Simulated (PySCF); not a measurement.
## Run report: AsH$_{3}$, geometry relaxation

- system: AsH$_{3}$ (arsine)
- method: PBE0-D3(BJ)/def2-SVP geometry optimisation, gas phase (PySCF 2.14.0)

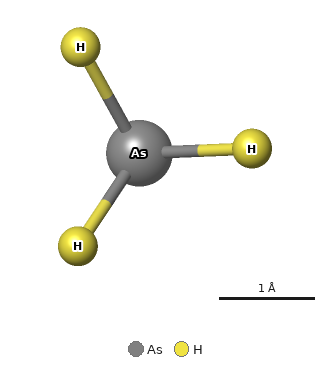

*The starting structure (ball-and-stick view, seen at a tilt).*

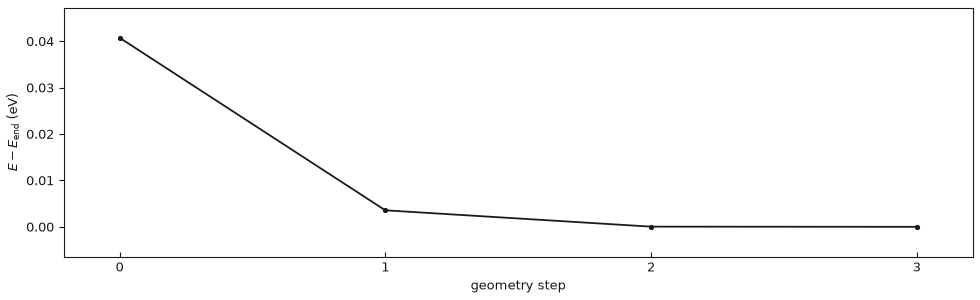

*Progress of the relaxation, step by step (steps are counted from 0).*

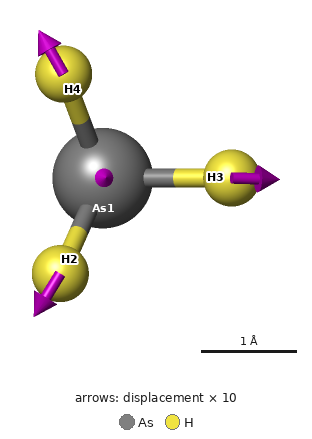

*The starting structure with the displacements as pink arrows, magnified 10 times (ball-and-stick view, seen at a tilt). The two geometries are laid on each other by the best rigid fit.*

After 3 geometry steps the energy has fallen by 0.041 eV. The largest force component goes from 0.6 to 0.0008 eV/Å. The largest moves after the best rigid fit, 0.054 Å, are those of H2, H3 and H4. By element the largest moves are H 0.054 Å, As 0.019 Å. Among the contacts that change: As1–H2 1.496 → 1.525 Å. Among the angles that change: H2–As1–H3 89.3° → 92.0°. (Atoms are counted from 1 in the order of the input.)

These pictures come from the run below.

Input file
```
{"job": {"xc": "PBE0", "basis": "def2-SVP", "d3": "d3bj", "grid": 1, "kind": "geom"}, "charge": 0, "multiplicity": 1}
As     0.010748    -0.010955     0.644578
H     -0.721271    -0.966331    -0.243758
H     -0.477284     1.120899    -0.203284
H      1.208274    -0.134067    -0.243244
```

The first line tells a small driver script what to run in PySCF; the rest is the geometry in Å.

Command:
```bash
OMP_NUM_THREADS=1 python <driver script> task.json out
```

Log
```
step   0  E = -2237.10714749  max force = 0.011691
step   1  E = -2237.10851442  max force = 0.007150
step   2  E = -2237.10864384  max force = 0.000734
step   3  E = -2237.10864532  max force = 0.000015
optimisation converged
```

Trajectory as extended XYZ (Å, eV, eV/Å), 4 frames, from step=0 to step=3
```
4
Properties=species:S:1:pos:R:3:forces:R:3 step=0 energy=-60874.78616
As    0.0107   -0.0110    0.6446    0.0028  -0.0110   0.5845
H    -0.7213   -0.9663   -0.2438   -0.3641  -0.4802  -0.2012
H    -0.4773    1.1209   -0.2033   -0.2398   0.5569  -0.1809
H     1.2083   -0.1341   -0.2432    0.6012  -0.0657  -0.2024
4
Properties=species:S:1:pos:R:3:forces:R:3 step=1 energy=-60874.82335
As    0.0106   -0.0106    0.6347   -0.0029   0.0079  -0.3677
H    -0.7570   -1.0128   -0.2410    0.0914   0.1193   0.1241
H    -0.4997    1.1746   -0.1992    0.0612  -0.1413   0.1190
H     1.2666   -0.1415   -0.2407   -0.1497   0.0141   0.1246
4
Properties=species:S:1:pos:R:3:forces:R:3 step=2 energy=-60874.82688
As    0.0104   -0.0102    0.6265   -0.0002   0.0009  -0.0378
H    -0.7548   -1.0084   -0.2378    0.0078   0.0107   0.0127
H    -0.4967    1.1705   -0.1968    0.0057  -0.0120   0.0119
H     1.2618   -0.1422   -0.2371   -0.0133   0.0005   0.0131
4
Properties=species:S:1:pos:R:3:forces:R:3 step=3 energy=-60874.82692
As    0.0102   -0.0100    0.6253   -0.0003   0.0003   0.0008
H    -0.7556   -1.0075   -0.2373   -0.0007  -0.0001  -0.0003
H    -0.4953    1.1707   -0.1970    0.0004   0.0006  -0.0005
H     1.2614   -0.1436   -0.2362    0.0005  -0.0007  -0.0001
```

Summary

| quantity | value |
| --- | --- |
| outcome | converged |
| total energy | −2237.108645 hartree |
| dipole moment | 0.50 D |
| point group | C3v |
| hardware | 1 CPU thread, shared host |
| wall time | 1.7 s |
| peak memory | 0.26 GiB |

Hardware used: one thread of Arm Neoverse V2. The machine was shared with other jobs.
